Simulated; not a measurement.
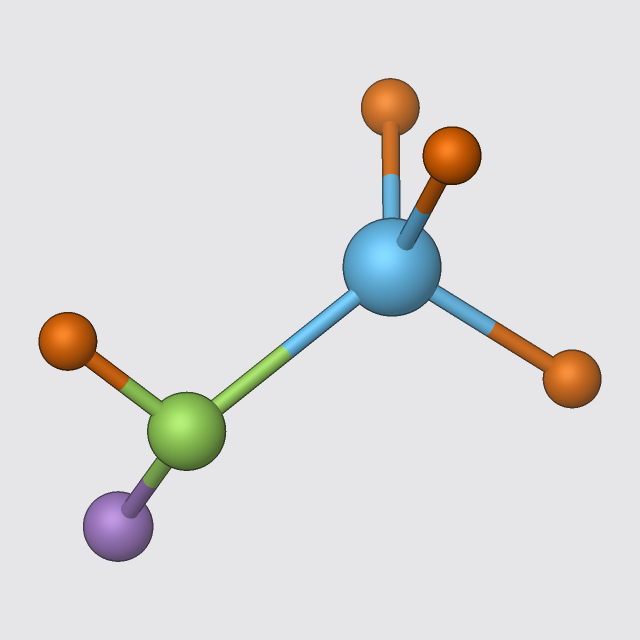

Figure made from data computed with an electronic-structure code.

Colours: fluorine purple, carbon green, germanium blue, hydrogen orange.

The species has charge −1 and is a spin singlet.

What does the picture show?

Formula CH₄FGe⁻. This geometry has C1 symmetry. Coordination, clear cases only: 1 C trigonal pyramidal.

Timing: the PBE0-D4/def2-TZVPD run behind this (7 atoms in its input) needed 44 s on 2 threads of Intel Xeon Platinum 8259CL. The host was shared, so the time is rough. The program was a development build.
